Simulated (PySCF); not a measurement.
C2HfN2 (charge +2)

The calculation's input:

```
mol = gto.M(atom='''
Hf     0.00000    -0.00000    -0.74788
C      1.53023    -0.00000     0.61813
N      2.43645    -0.00000     1.37426
C     -1.53023     0.00000     0.61813
N     -2.43645     0.00000     1.37426''',
    basis={'Hf': 'def2-SVP', 'C': 'def2-SVP', 'N': 'def2-SVP'},
    ecp={'Hf': 'def2-SVP'},
    charge=2, spin=0)
mf = dft.RKS(mol, xc='PBE0')
mf.grids.atom_grid = (75, 302)  # f atoms: at least (60, 302), unpruned
mf = mf.density_fit()  # Hf def2-universal-JKFIT, C def2-universal-JKFIT, N def2-universal-JKFIT
mf.conv_tol = 1e-09; mf.max_cycle = 55
mf.kernel(dm0)
```

Launched as:

```sh
OMP_NUM_THREADS=2 python run.py
```

Core potentials replace the inner electrons of Hf.

All numbers below come from RKS PBE0, Hf def2-SVP with ECP60, C def2-SVP, N def2-SVP; non-relativistic Hamiltonian with scalar-relativistic core potentials where named; density fitting in PySCF 2.14.0.

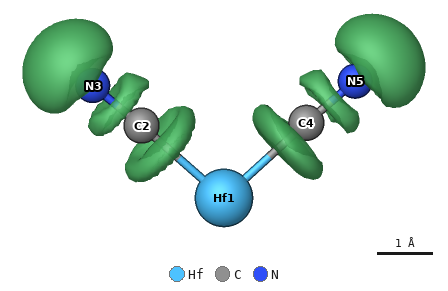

Figure 1. Isosurface of the ELF at 0.8 (green), seen across its widest extent. Only the valence region is drawn (cores and ρ < 0.01 e/Å³ removed).

Where are the electrons localised?

At this value the surface marks out two regions between bonded C–N atoms (shared pairs), two lobes of the valence shell of C pointing towards Hf and two lobes on N, pointing away from the bonds (lone pairs).


C–N (1.18 Å): the ELF peaks at about 0.90 between the atoms; a multiple bond. C–Hf (2.05 Å): the ELF peaks at about 0.90 in the valence shell of C, 0.7 Å from its nucleus, and is about 0.45 at the midpoint.

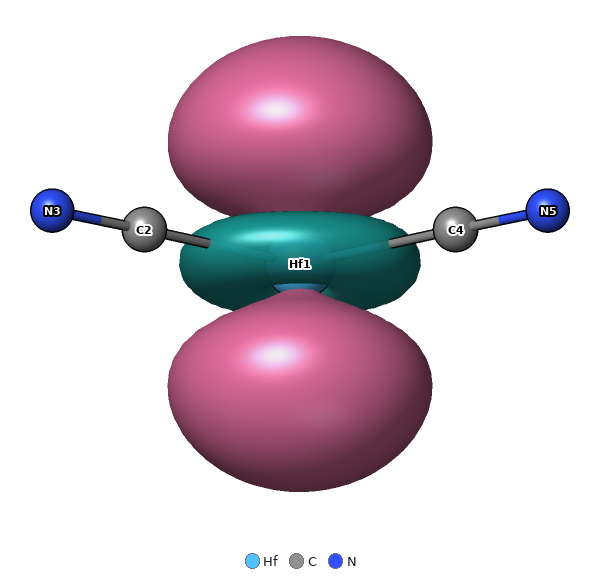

Figure 2. The LUMO at ±0.1 Å⁻³ᐟ² (teal and pink are the two phases), seen from one side.

What is the character of this orbital?

By Hirshfeld shares it lies mainly on Hf1 (about 95 %). Its energy is −16.14 eV.

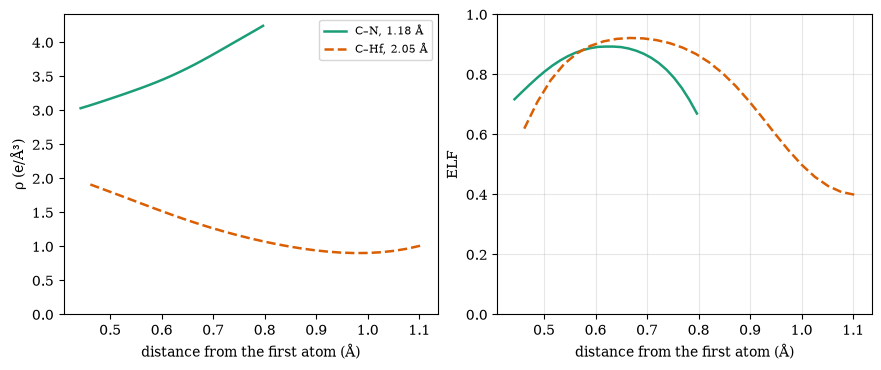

Figure 3. Electron density and electron localisation function along straight lines between neighbouring atoms. The curves leave out the atomic cores.

What can be read from the curves?

C–N (1.18 Å): ρ at the midpoint is about 3.4 e/Å³; the ELF peaks at about 0.90 between the atoms: a short, multiple covalent bond.
C–Hf (2.05 Å): ρ is about 0.92 e/Å³ halfway; the ELF peaks at about 0.90 in the valence shell of C, 0.7 Å from its nucleus, and is about 0.45 at the midpoint.

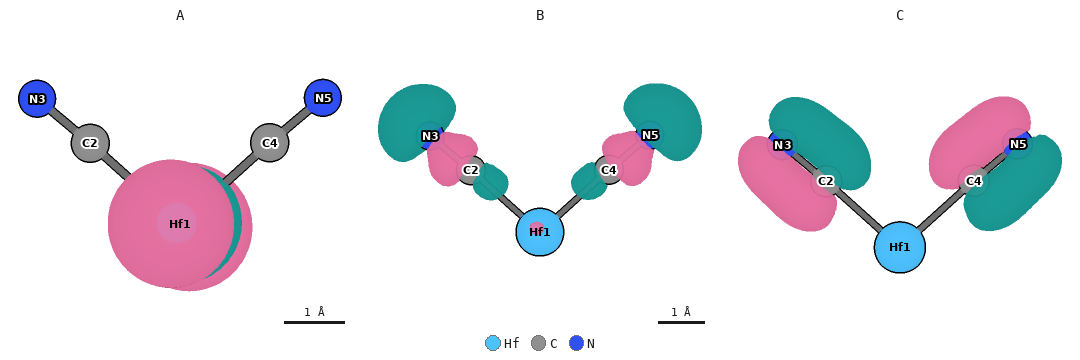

Figure 4. Three frontier orbitals at ±0.15 Å⁻³ᐟ² (teal and pink are the two phases), in no order.

Which picture is the HOMO−1, the HOMO and the LUMO?

B is the HOMO−1 (−20.96 eV). Its weight (Hirshfeld) is mainly on N3 (about 40 %), N5 (about 40 %), C4 (about 10 %) and C2 (about 10 %); it is symmetric in the molecular plane (an in-plane orbital: σ, lone-pair or in-plane π type); largely a combination of lone pairs on N3 and N5. C is the HOMO (−20.59 eV). By Hirshfeld shares it lies mainly on N3 (about 25 %), N5 (about 25 %), C4 (about 20 %) and C2 (about 20 %); it is symmetric in the molecular plane (an in-plane orbital: σ, lone-pair or in-plane π type). A is the LUMO (−16.14 eV). Its weight (Hirshfeld) is mainly on Hf1 (about 95 %).

What is the HOMO–LUMO gap?

4.45 eV between the orbital energies.

The PySCF run behind this (5 atoms in its input) needed 8.3 s of wall time on 2 threads of Intel Xeon Platinum 8581C (Emerald Rapids). The host was shared with other jobs, which can slow a run.
